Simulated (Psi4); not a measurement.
**Energy and gradient calculation, with input and output: GaF**

GaF, SMILES [F][Ga], computed with HF/STO-3G, RHF (Psi4 1.11).

The run did not end well. The geometry comes from this level: GFN2-xTB.

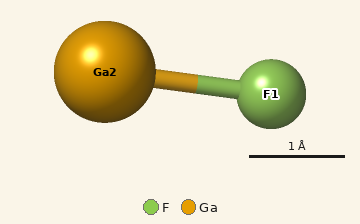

**Figure 1.** The structure as given in the input (ball-and-stick view, seen at an oblique angle; atoms are numbered from 1 in the order of the input). Sticks mark near contacts.

### The input (fga_ase.py)
```python
import numpy as np
from ase.calculators.psi4 import Psi4
from ase import Atoms

a = Atoms(['F', 'Ga'], positions=[
    [0.000000, 0.000000, 0.000000],
    [0.000000, 0.000000, 1.799150],
])
calc = Psi4(atoms=a, method='hf', basis='STO-3G', memory='1600MB', num_threads=1, charge=0, multiplicity=1, label='fga')
calc.psi4.set_options({'puream': True, 'e_convergence': 1e-09, 'd_convergence': 1e-06, 'scf_type': 'pk', 'level_shift': 0.3, 'level_shift_cutoff': 1e-09, 'maxiter': 150})
a.calc = calc

forces = a.get_forces()
print(f'energy: {a.get_potential_energy():.6f} eV')
print('forces / eV A^-1')
print(np.round(forces, 5))
```

Run on 1 thread of AMD EPYC (Zen 3), 24 GiB of memory available, shared host.

Launched with:
```bash
python fga_ase.py
```

### Output
```
gradient() will perform analytic gradient computation.

   => Loading Basis Set <=

    Name: STO-3G
    Role: ORBITAL
    Keyword: BASIS

         ---------------------------------------------------------
                                   SCF
                              RHF Reference
                        1 Threads,   1525 MiB Core
         ---------------------------------------------------------

  ==> Geometry <==

    Molecular point group: c1
    Full point group: C_inf_v

    Geometry (in Angstrom), charge = 0, multiplicity = 1:

       Center              X                  Y                   Z               Mass
    ------------   -----------------  -----------------  -----------------  -----------------
         F            0.000000000000     0.000000000000    -1.410393959297    18.998403162730
         GA           0.000000000000     0.000000000000     0.388756040703    68.925573500000

  Running in c1 symmetry.

  Rotational constants: A = ************  B =      0.34968  C =      0.34968 [cm^-1]
  Rotational constants: A = ************  B =  10483.16176  C =  10483.16176 [MHz]
  Nuclear repulsion =   82.061218784942895

  Charge       = 0
  Multiplicity = 1
  Electrons    = 40
  Nalpha       = 20
  Nbeta        = 20

  ==> Algorithm <==

  SCF Algorithm Type is PK.
  DIIS enabled.
  MOM disabled.
  Fractional occupation disabled.
  Guess Type is SAD.
  Energy threshold   = 1.00e-09
  Density threshold  = 1.00e-06
  Integral threshold = 1.00e-12

  ==> Primary Basis <==

  Basis Set: STO-3G
    Blend: STO-3G
    Number of shells: 11
    Number of basis functions: 23
    Number of Cartesian functions: 24
    Spherical Harmonics?: true
    Max angular momentum: 2

  ==> Integral Setup <==

  Using in-core PK algorithm.
   Calculation information:
      Number of atoms:                   2
      Number of AO shells:              11
      Number of primitives:             33
      Number of atomic orbitals:        24
      Number of basis functions:        23

      Integral cutoff                 1.00e-12
      Number of threads:                 1

  Performing in-core PK
  Using 76452 doubles for integral storage.
  We computed 2012 shell quartets total.
  Whereas there are 2211 unique shell quartets.

  ==> DiskJK: Disk-Based J/K Matrices <==

    J tasked:                  Yes
    K tasked:                  Yes
    wK tasked:                  No
    Memory [MiB]:             1144
    Schwarz Cutoff:          1E-12

  Minimum eigenvalue in the overlap matrix is 4.6068511026E-01.
  Reciprocal condition number of the overlap matrix is 2.8999606488E-01.
    Using symmetric orthogonalization.

  ==> Pre-Iterations <==

  SCF Guess: Superposition of Atomic Densities via on-the-fly atomic UHF (no occupation information).

   -------------------------
    Irrep   Nso     Nmo
   -------------------------
     A         23      23
   -------------------------
    Total      23      23
   -------------------------

  ==> Iterations <==

                        Total Energy        Delta E     RMS |[F,P]|

   @RHF iter SAD: -1995.50906623446235   -1.99551e+03   0.00000e+00
   @RHF iter   1: -1998.58934871298652   -3.08028e+00   2.95160e-02 DIIS/ADIIS/SHIFT
   @RHF iter   2: -1998.83520213798147   -2.45853e-01   4.50151e-03 DIIS/ADIIS/SHIFT
   @RHF iter   3: -1998.84764886803873   -1.24467e-02   2.18817e-03 DIIS/ADIIS/SHIFT
   @RHF iter   4: -1998.85328171091146   -5.63284e-03   1.59423e-03 DIIS/ADIIS/SHIFT
   @RHF iter   5: -1998.85835986061579   -5.07815e-03   5.89237e-04 DIIS/ADIIS/SHIFT
   @RHF iter   6: -1998.85898421207048   -6.24351e-04   3.58328e-04 DIIS/ADIIS/SHIFT
   @RHF iter   7: -1998.85928757460624   -3.03363e-04   3.49944e-04 DIIS/ADIIS/SHIFT
   @RHF iter   8: -1998.85867012751714    6.17447e-04   3.25857e-04 DIIS/ADIIS/SHIFT
   @RHF iter   9: -1998.85842015642538    2.49971e-04   3.04583e-04 DIIS/ADIIS/SHIFT
[... 131 lines of further cycles ...]
   @RHF iter 141: -1998.85678439440812   -4.74421e-05   3.30744e-04 DIIS/ADIIS/SHIFT
   @RHF iter 142: -1998.85676011023907    2.42842e-05   2.85141e-04 DIIS/ADIIS/SHIFT
   @RHF iter 143: -1998.85673027303778    2.98372e-05   3.06330e-04 DIIS/ADIIS/SHIFT
   @RHF iter 144: -1998.85645765798768    2.72615e-04   3.26289e-04 DIIS/ADIIS/SHIFT
   @RHF iter 145: -1998.85650294285915   -4.52849e-05   2.92722e-04 DIIS/ADIIS/SHIFT
   @RHF iter 146: -1998.85665890501332   -1.55962e-04   2.79980e-04 DIIS/ADIIS/SHIFT
   @RHF iter 147: -1998.85672354844860   -6.46434e-05   2.54697e-04 DIIS/ADIIS/SHIFT
   @RHF iter 148: -1998.85676740048621   -4.38520e-05   2.45249e-04 DIIS/ADIIS/SHIFT
   @RHF iter 149: -1998.85673215093357    3.52496e-05   2.11558e-04 DIIS/ADIIS/SHIFT
   @RHF iter 150: -1998.85680127446608   -6.91235e-05   2.55569e-04 DIIS/ADIIS/SHIFT

PsiException: Could not converge SCF iterations in 150 iterations.

  Failed to converge.
```

### Standard output
```
Traceback (most recent call last):
  [frames left out]
psi4.driver.p4util.exceptions.SCFConvergenceError: Could not converge SCF iterations in 150 iterations.
```

### Outcome

```csv
quantity,value
outcome,not converged
wall time,2.7 s
peak memory,0.23 GiB
```

### Diagnosis

The run did not converge: “psi4.driver.p4util.exceptions.SCFConvergenceError: Could not converge SCF iterations in 150 iterations.” Its last values are not results. The record of the run, not the program, notes: occupations held by overlap or a lasting level shift; may not be the lowest state.
